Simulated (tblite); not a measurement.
# Frequency calculation, with input and output: CH₄FPSi

System: CH₄FPSi, SMILES FC([SiH3])=P.
Method: GFN2-xTB, R-SCC (tblite 0.8.0).

The geometry was optimised with GFN2-xTB.

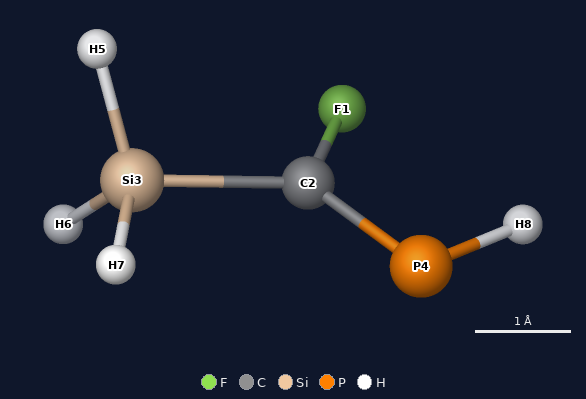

**Figure 1.** The structure (ball-and-stick view, seen at a tilt; atoms are numbered from 1 in the order of the input).

### Input file (xtb_job.py)
```python
"""GFN2-xTB harmonic vibrations"""
import json
import numpy as np
from tblite.interface import Calculator
from tblite.interface import symbols_to_numbers
from ase.data import atomic_masses

symbols = list(map(str, np.loadtxt("geom.xyz", skiprows=2, usecols=0, dtype=str, ndmin=1)))
numbers = np.array(symbols_to_numbers(symbols))
positions = np.loadtxt("geom.xyz", skiprows=2, usecols=(1, 2, 3), ndmin=2) / 0.529177210903

tb = Calculator("GFN2-xTB", numbers, positions, charge=0, uhf=0)
tb.set("verbosity", 0)
tb.set("accuracy", 0.01)
wfn = tb.singlepoint()
h = 0.005  # bohr
n = positions.size
H, D = np.zeros((n, n)), np.zeros((n, 3))
for a in range(n):
    g, d = [], []
    for sign in (1, -1):
        x = positions.ravel().copy()
        x[a] += sign * h
        tb.update(x.reshape(-1, 3))
        y = tb.singlepoint()
        g.append(y.get('gradient').ravel())
        d.append(y.get('dipole'))
    H[a], D[a] = (g[0] - g[1]) / (2 * h), (d[0] - d[1]) / (2 * h)
mass = np.repeat(atomic_masses[numbers], 3)
H = (H + H.T) / 2 / np.sqrt(np.outer(mass, mass))
# project out translations and rotations
com = positions - atomic_masses[numbers] @ positions / atomic_masses[numbers].sum()
T = [np.tile(v, len(numbers)) for v in np.eye(3)] + [np.cross(com, v).ravel() for v in np.eye(3)]
U, sv, _ = np.linalg.svd((np.array(T) * np.sqrt(mass)).T)
Q = U[:, (sv > 1e-3 * sv.max()).sum():]
w, V = np.linalg.eigh(Q.T @ H @ Q)
freq = np.sign(w) * np.sqrt(np.abs(w)) * 5140.487
inten = (((Q @ V).T / np.sqrt(mass)) @ D) ** 2
inten = inten.sum(axis=1) * 974.88
print(f"E = {wfn.get('energy'):.8f} Eh, max gradient {np.abs(wfn.get('gradient')).max():.2e} Eh/bohr")
print("mode   frequency/cm^-1   IR/(km/mol)")
for i, (v, s) in enumerate(zip(freq, inten), 1):
    print(f"{i:4d} {v:14.2f} {s:14.3f}")
zpe = freq[freq > 0].sum() / 2 / 219474.63
print(f"imaginary modes: {(freq < -10).sum()}, zero-point energy {zpe:.6f} Eh = {zpe * 2625.4996:.4f} kJ/mol")
out = {k: np.asarray(wfn.get(k)).tolist() for k in ("energy", "gradient", "charges", "dipole", "orbital-energies", "orbital-occupations")}
out.update(symbols=symbols, positions=(positions * 0.529177210903).tolist(), frequencies=freq.tolist(), intensities=inten.tolist(), zpe=zpe)
json.dump(out, open("results.json", "w"))
```

### File geom.xyz
```
8
start geometry
F     -1.315123    -0.469621     1.122734
C     -0.284337    -0.526451     0.236882
Si     0.379365     1.163358    -0.306777
P      0.272536    -2.033295    -0.266857
H     -0.723372     1.898180    -0.927513
H      0.841335     1.869702     0.888609
H      1.462808     0.885688    -1.244665
H     -0.633211    -2.787541     0.497577
```

Hardware: 1 thread of Intel Xeon @ 2.70GHz, 189 GiB of memory available, shared host.

Command:
```bash
python xtb_job.py
```

### Log
```
E = -13.10519192 Eh, max gradient 2.45e-05 Eh/bohr
mode   frequency/cm^-1   IR/(km/mol)
   1          79.46          0.157
   2         169.38          0.844
   3         268.38          0.009
   4         314.73         14.913
   5         527.94         28.227
   6         543.90          9.057
   7         553.29         39.815
   8         560.58         78.347
   9         747.37        172.587
  10         768.83        286.262
  11         782.65        316.631
  12         857.60         47.408
  13        1081.33        113.603
  14        1175.21         49.047
  15        2225.32        105.938
  16        2265.04        355.834
  17        2269.97        158.199
  18        2301.77        295.272
imaginary modes: 0, zero-point energy 0.039851 Eh = 104.6299 kJ/mol
```

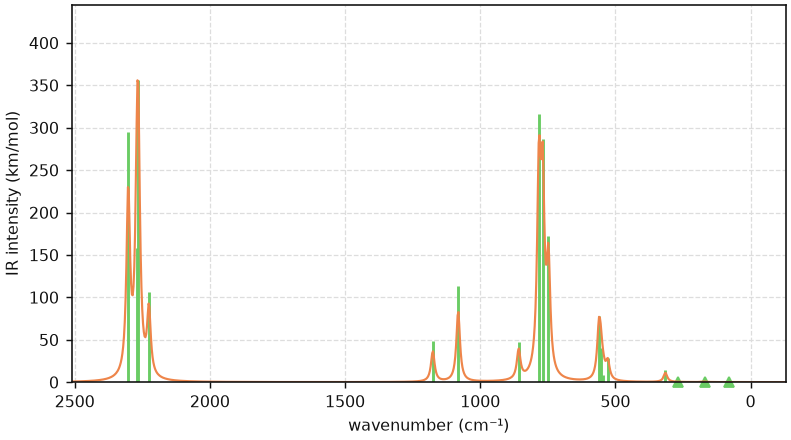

**Figure 2.** Harmonic infrared spectrum, unscaled: sticks (degenerate modes added up, dark ones marked on the axis) with a Lorentzian envelope of 16 cm⁻¹ full width, scaled to the tallest stick. 18 modes from 79 to 2302 cm⁻¹, none imaginary. The strongest line is at 2265 cm⁻¹ (356 km/mol).

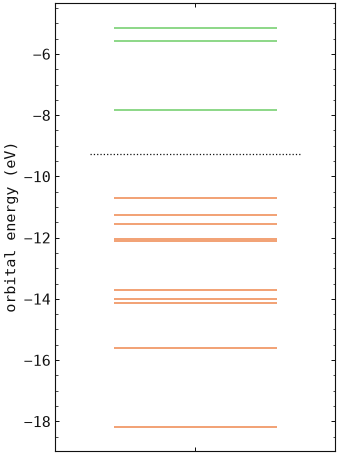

**Figure 3.** Orbital energies near the frontier; the dotted line parts filled from empty levels, and levels within 0.02 eV of each other stand side by side. Highest filled −10.69 eV, lowest empty −7.83 eV, 2.86 eV apart.

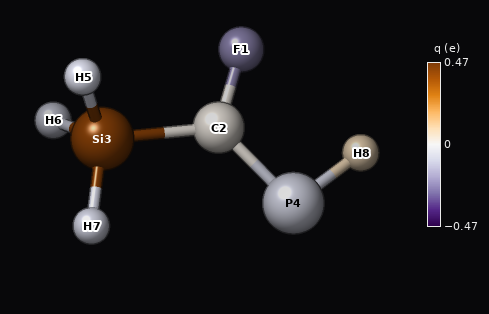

**Figure 4.** Mulliken charges, as the colour of each atom (ball-and-stick view, seen at a tilt; atoms are numbered from 1 in the order of the input). By element: F −0.23, C +0.02, Si +0.44, P −0.08 and H −0.08 to +0.08 e.

### Results in brief

- outcome: converged
- total energy: −13.105192 hartree
- basis functions: 30
- largest force: 0.002 eV/Å
- HOMO: −10.69 eV
- LUMO: −7.83 eV
- zero-point energy: 0.039851 hartree
- dipole moment: 1.02 D
- wavenumbers, lowest and highest: 79 and 2302 cm⁻¹
- wall time: 0.62 s
- peak memory: 0.068 GiB
